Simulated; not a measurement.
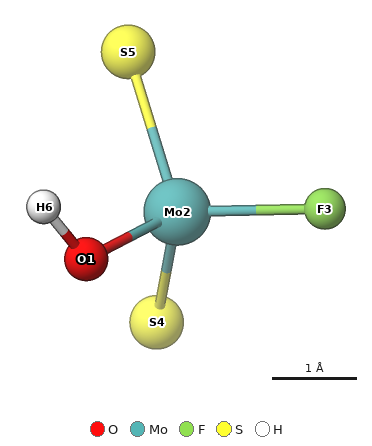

Fig. 1: The input geometry (ball-and-stick view, seen at a tilt; atoms are numbered from 1 in the order of the input). Sticks mark near contacts. Bond lengths as drawn: F–Mo 1.84 Å, H–O 0.96 Å, Mo–O 1.85 Å and Mo–S 2.09 Å.

Run report: MoHS₂OF, energy and gradient calculation

- system: MoHS₂OF, SMILES [OH][Mo]([F])(=[S])=[S]
- method: CCSD(T)/def2-SVP, RHF, core potentials def2-SVP

The geometry comes from this level: PBE0-D4/def2-TZVP. Figures and captions count atoms from 1; the log counts them from 0 in places.

Input
```yaml
crystal:
  periodic: [false, false, false]
  atoms:
    - {symbol: O, position_ang: [-1.137100, 0.425100, 0.850700]}
    - {symbol: Mo, position_ang: [0.238900, -0.292600, -0.158500]}
    - {symbol: F, position_ang: [1.411300, -1.245500, 0.886500]}
    - {symbol: S, position_ang: [-0.600700, -1.551600, -1.604800]}
    - {symbol: S, position_ang: [1.268100, 1.248500, -1.131100]}
    - {symbol: H, position_ang: [-1.138400, 1.352000, 1.111000]}
basis:
  gaussian:
    orbitals: def2-SVP
scf:
  omitted_lower_state_checks: [cluster_reference, increment]
accuracy: high
output:
  forces: true
  orbitals: {seedname: orbitals}
correlation:
  method: ccsd_t
  frozen_orbitals: {F: 1, H: 0, Mo: 0, O: 1, S: 5}
```

Run as:
```bash
dft run molecule.yaml --threads 1 --pin off --max-ram 2610MiB --events-out events.jsonl --progress --plain --runs-dir runs
```

The program's output
```
Functional definition: HF
  name "HF"
  exchange = exact_x
  correlation = 0
these checks for a lower state are left out or cut short: cluster_reference, increment
2082 factors; integrals over basis functions are off by at most 4.0e-9 eV
mean field evaluation 1: about -28214.0069 eV, gradient 5.9e1 eV
mean field evaluation 2: about -28214.2461 eV, gradient 6.0e1 eV
mean field evaluation 4: about -28221.7179 eV, gradient 1.2e1 eV
mean field evaluation 8: about -28222.0394 eV, gradient 8.8e-1 eV
mean field evaluation 16: about -28222.0455 eV, gradient 8.2e-6 eV
mean field evaluation 32: about -28219.6236 eV, gradient 2.8e1 eV
mean field -28222.04546718 eV, -1037.1410413294 hartree, gradient 1.7e-8 eV, S^2 0.000000; 3 other end points of the search recorded, 0 dependent functions left out; unrestricted orbitals would lower it
12 core orbitals not correlated: weight in the atoms' cores, before any rotation towards them, 1.000 or more for the frozen orbitals, at most 0.000 for the correlated occupied ones
reference -28222.04546718 eV, -1037.1410413294 hartree; 20, 20 occupied and 68, 68 virtual orbitals, 2082 factors
second order -30.06548144 eV of doubles, -0.00000000 eV of singles
cycle   1  -25.95915933 eV  change     4.1e0 eV  update   3.5e-1
cycle   2  -27.91702613 eV  change    -2.0e0 eV  update   2.7e-1
cycle   3  -28.27113041 eV  change   -3.5e-1 eV  update   4.4e-2
cycle   4  -28.30302528 eV  change   -3.2e-2 eV  update   2.3e-2
cycle   5  -28.29051308 eV  change    1.3e-2 eV  update   6.5e-3
cycle   6  -28.29288575 eV  change   -2.4e-3 eV  update   3.1e-3
cycle   7  -28.29141073 eV  change    1.5e-3 eV  update   1.4e-3
cycle   8  -28.29016164 eV  change    1.2e-3 eV  update   5.2e-4
cycle   9  -28.29034932 eV  change   -1.9e-4 eV  update   2.8e-4
cycle  10  -28.29069739 eV  change   -3.5e-4 eV  update   1.3e-4
cycle  11  -28.29070837 eV  change   -1.1e-5 eV  update   9.0e-5
cycle  12  -28.29056218 eV  change    1.5e-4 eV  update   4.8e-5
cycle  13  -28.29066373 eV  change   -1.0e-4 eV  update   2.8e-5
cycle  14  -28.29062022 eV  change    4.4e-5 eV  update   1.4e-5
cycle  15  -28.29062034 eV  change   -1.2e-7 eV  update   8.6e-6
cycle  16  -28.29063017 eV  change   -9.8e-6 eV  update   4.9e-6
cycle  17  -28.29063083 eV  change   -6.6e-7 eV  update   2.6e-6
cycle  18  -28.29062877 eV  change    2.1e-6 eV  update   1.4e-6
cycle  19  -28.29062810 eV  change    6.7e-7 eV  update   6.7e-7
cycle  20  -28.29062869 eV  change   -6.0e-7 eV  update   4.6e-7
cycle  21  -28.29062818 eV  change    5.1e-7 eV  update   2.4e-7
cycle  22  -28.29062845 eV  change   -2.7e-7 eV  update   1.7e-7
cycle  23  -28.29062855 eV  change   -1.0e-7 eV  update   9.1e-8
cycle  24  -28.29062896 eV  change   -4.1e-7 eV  update   2.4e-7
cycle  25  -28.29062881 eV  change    1.5e-7 eV  update   8.5e-8
cycle  26  -28.29062891 eV  change   -9.5e-8 eV  update   4.3e-8
cycle  27  -28.29062891 eV  change  -9.9e-10 eV  update   2.8e-8
cycle  28  -28.29062889 eV  change    2.4e-8 eV  update   1.4e-8
cycle  29  -28.29062890 eV  change   -1.2e-8 eV  update   7.6e-9
cycle  30  -28.29062889 eV  change    9.4e-9 eV  update   4.1e-9
cycle  31  -28.29062889 eV  change   3.8e-10 eV  update   2.0e-9
perturbative correction -1.66130677 eV, -0.0610518977 hartree
the calculation of the forces begins
Total energy: -28251.99740284 eV, -1038.2417546626 hartree
Atom 0 at    -1.137100     0.425100     0.850700 Å, force    -0.449716    -0.020271     0.214164 eV/Å
Atom 1 at     0.238900    -0.292600    -0.158500 Å, force    -0.087373    -0.036655     0.315204 eV/Å
Atom 2 at     1.411300    -1.245500     0.886500 Å, force     0.484002    -0.379517     0.386241 eV/Å
Atom 3 at    -0.600700    -1.551600    -1.604800 Å, force    -0.357098    -0.539353    -0.615166 eV/Å
Atom 4 at     1.268100     1.248500    -1.131100 Å, force     0.452013     0.665532    -0.420844 eV/Å
Atom 5 at    -1.138400     1.352000     1.111000 Å, force    -0.041828     0.310265     0.120401 eV/Å
Dipole moment:    -0.174900     0.429607     0.126146 e Å
Checks for a lower state left out: cluster_reference, increment
```

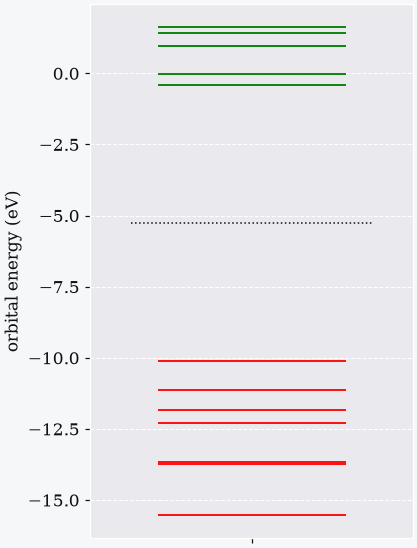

Fig. 2: Orbital energies near the frontier (SCF reference); the dotted line parts filled from empty levels, and levels within 0.02 eV of each other stand side by side. Highest filled −10.12 eV, lowest empty −0.40 eV, 9.72 eV apart.

Summary

| quantity | value |
| --- | --- |
| outcome | converged |
| total energy | −1038.241755 hartree |
| SCF energy | −1037.141041 hartree |
| MP2 energy | −1038.245927 hartree |
| CCSD energy | −1038.180703 hartree |
| correlation energy | −1.100713 hartree |
| (T) correction | −0.061052 hartree |
| basis functions | 100 |
| largest force | 0.908 eV/Å |
| T1 diagnostic | 0.024 |
| SCF solution under orbital rotations | stable within restricted orbitals |
| HOMO of the SCF reference | −10.12 eV |
| LUMO of the SCF reference | −0.40 eV |
| hardware | 1 thread of Intel Xeon (Granite Rapids), 96 GiB of memory available, shared host |
| wall time | 2.7 min |
| peak memory | 1.1 GiB |
